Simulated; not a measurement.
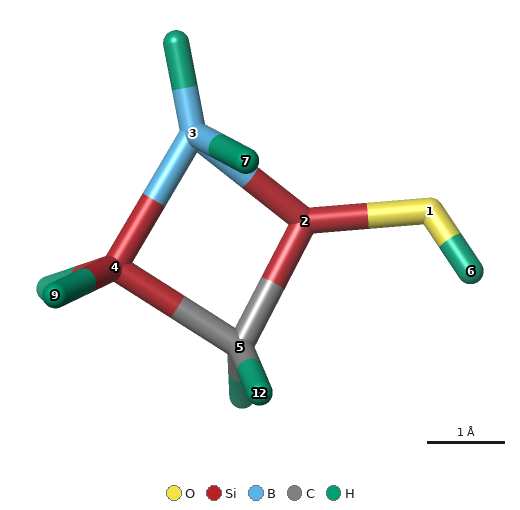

Fig. 1: The structure (stick view, seen on its broad side; atoms are numbered from 1 in the order of the input).

## Run report: CH7BOSi2, single-point calculation

System: CH7BOSi2.
Method: UKS B3LYP-D3/cc-pVTZ-DK.

The geometry comes from this level: PBE0-D4/def2-TZVP.

### Input file
```yaml
crystal:
  periodic: [false, false, false]
  atoms:
    - {symbol: O, position_ang: [0.303596, 1.307775, -2.288595]}
    - {symbol: Si, position_ang: [0.272576, 0.712526, -0.770665]}
    - {symbol: B, position_ang: [1.549904, 0.151116, 0.494187]}
    - {symbol: Si, position_ang: [-0.089422, -0.564563, 1.430483]}
    - {symbol: C, position_ang: [-1.216270, -0.153037, -0.087133]}
    - {symbol: H, position_ang: [-0.453715, 1.144198, -2.856575]}
    - {symbol: H, position_ang: [1.386164, -0.678696, -0.515731]}
    - {symbol: H, position_ang: [2.698291, 0.340516, 0.728659]}
    - {symbol: H, position_ang: [-0.143852, -2.022065, 1.736150]}
    - {symbol: H, position_ang: [-0.575649, 0.182098, 2.623375]}
    - {symbol: H, position_ang: [-2.029208, 0.528894, 0.172694]}
    - {symbol: H, position_ang: [-1.625616, -1.003962, -0.632753]}
basis:
  gaussian: {orbitals: cc-pVTZ-DK, fitting: {mean_field: def2-universal-jkfit}, nuclear_model: gaussian}
magnetization: {spin_polarized: true, initial_magnetization: 0}
hamiltonian: {xc: {name: B3LYP-D3}}
```

Machine: 4 threads of AMD EPYC, 15 GiB of memory available, shared host.

Run as:
```bash
dft run in.yaml --threads 4 --pin off --events-out ev --progress --plain --max-ram 10444MiB
```

### The program's output
```
Error: YAML parse error: error: line 19 column 19: hamiltonian.xc: no functional is named "B3LYP-D3"; the names, which are not case-sensitive, are SVWN5, SPW92, PBE, PBE0, PBEsol, revPBE, revPBE0, RPBE, rPW86-PBE, HSE06, wPBEh, LC-wPBE, HISS, HF, BLYP, B3LYP, B3LYP5, BHLYP, CAM-B3LYP, r2SCAN, r2SCANh, r2SCAN0, r2SCAN50, B97, wB97, wB97X, wB97X-V, B97M-V, wB97M-V, B2PLYP, B2GP-PLYP, PBE0-DH, PBE-QIDH
  --> <input>:19:19
   |
17 |   gaussian: {orbitals: cc-pVTZ-DK, fitting: {mean_field: def2-universal-jkfit}, nuc…
18 | magnetization: {spin_polarized: true, initial_magnetization: 0}
19 | hamiltonian: {xc: {name: B3LYP-D3}}
   |                   ^ hamiltonian.xc: no functional is named "B3LYP-D3"; the names, which are not case-sensitive, are SVWN5, SPW92, PBE, PBE0, PBEsol, revPBE, revPBE0, RPBE, rPW86-PBE, HSE06, wPBEh, LC-wPBE, HISS, HF, BLYP, B3LYP, B3LYP5, BHLYP, CAM-B3LYP, r2SCAN, r2SCANh, r2SCAN0, r2SCAN50, B97, wB97, wB97X, wB97X-V, B97M-V, wB97M-V, B2PLYP, B2GP-PLYP, PBE0-DH, PBE-QIDH
```

### Outcome

- outcome: refused by the program

A setting was made wrong on purpose: method. The program refused the input: “YAML parse error: error: line 19 column 19: hamiltonian.xc: no functional is named "B3LYP-D3" …”

Timing: the run behind this (12 atoms in its input) lasted 0.05 s of wall time on 4 threads of AMD EPYC 9R14. The machine was shared, and the program was a development build.
